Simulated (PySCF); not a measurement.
C₆H₁₀ (SMILES C=C=CCCC)

Input file:

```
{"job": {"kind": "nmr", "xc": "PBE0", "basis": "pcSseg-1"}, "charge": 0, "multiplicity": 1}
C      3.295627     0.241253    -0.296554
C      2.223199    -0.003342     0.385976
C      1.139171    -0.228263     1.060449
C     -0.181328     0.432263     0.779017
C     -1.198251    -0.584115     0.252328
C     -2.552773     0.059712    -0.014345
H      3.995439     1.008270    -0.003972
H      3.542931    -0.319303    -1.184542
H      1.143357    -0.953990     1.864417
H     -0.564939     0.877834     1.701531
H     -0.044858     1.228501     0.044644
H     -0.813749    -1.024743    -0.670419
H     -1.314633    -1.389775     0.981360
H     -3.256798    -0.676469    -0.395441
H     -2.961538     0.484224     0.900342
H     -2.458457     0.856886    -0.748579
```

Run with:

```sh
OMP_NUM_THREADS=1 python probes_run.py task.json out
```

Geometry: GFN2-xTB.

The calculation used PBE0/pcSseg-1, SCF density, gas phase, non-relativistic (PySCF).

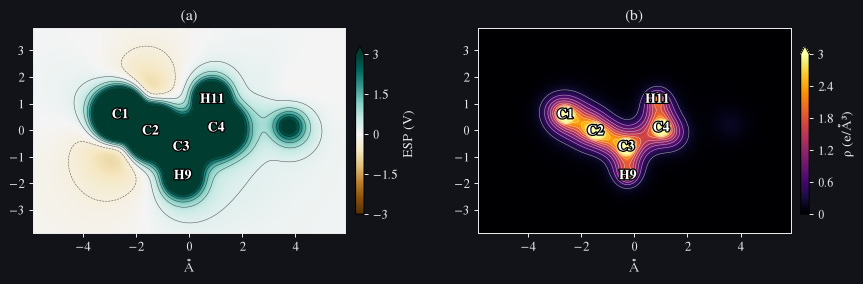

Figure 1. (a) electrostatic potential; (b) total electron density on the plane of atoms C2, C3 and H9.

> Read the bonding off the picture.

The section cuts through C and H sites. C–C (1.29 Å): ρ at the midpoint is about 2.4 e/Å³. C–H (1.08 Å): the density is about 2 e/Å³ at the midpoint. In this plane, outside the dense part of the molecule, the potential is most negative (−0.8 V) near C1.

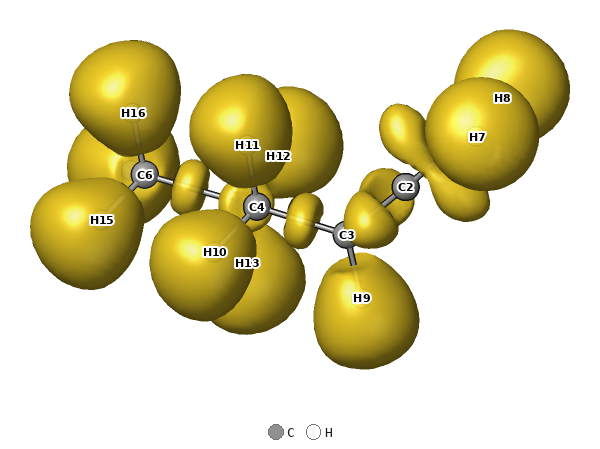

Figure 2. Isosurface of the ELF at 0.8 (yellow), seen at a tilt. Only the valence region is drawn (cores and ρ < 0.01 e/Å³ removed).

> Identify the bonds, lone pairs and shells in this picture.

At this value the surface marks out five regions between bonded C–C atoms (shared pairs) and ten regions around hydrogen nuclei. Along the contacts the grid gives the following. C–C (1.29 Å): the ELF peaks at about 0.90 between the atoms (a multiple bond). C–H (1.08 Å): the ELF climbs to about 1 towards the hydrogen, as it does in any bond to H (a covalent bond by its length).

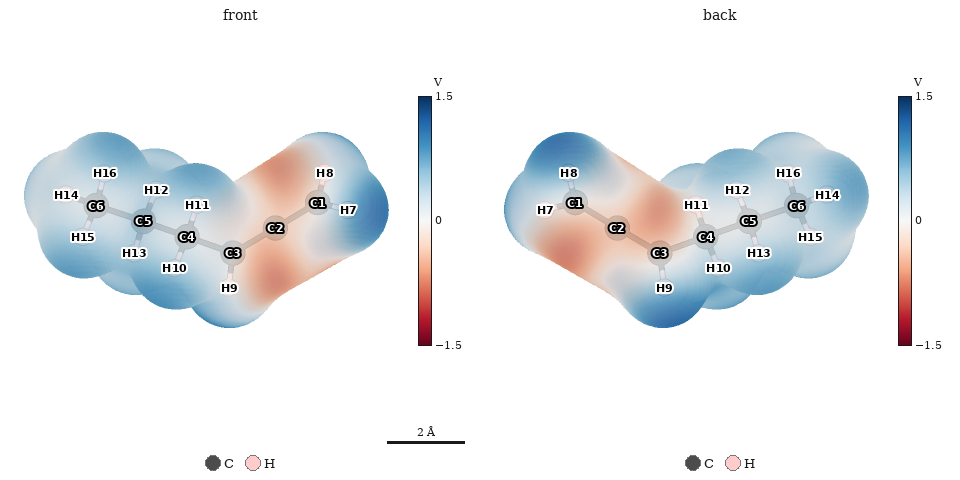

Figure 3. The electrostatic potential painted on the density surface at 0.004 e/bohr³, seen from the front and from behind; the colour scale runs from red (negative) to blue (positive).

> Which sites attract a positive test charge, and which a negative one?

A positive charge is drawn to the negative regions and a negative charge to the positive ones. The most negative region (about −0.8 V, or −18 kcal/mol for a unit charge) lies over the π face of C1, C2 and C3, the most positive (about +1.2 V, or +28 kcal/mol for a unit charge) over H7, H8 and H9.

The PBE0/pcSseg-1 NMR shielding run behind this (16 atoms in its input) took 46 s of wall time on one thread of Intel Xeon at 2.7 GHz, with a peak memory of 0.71 GiB. The host was shared with other jobs.
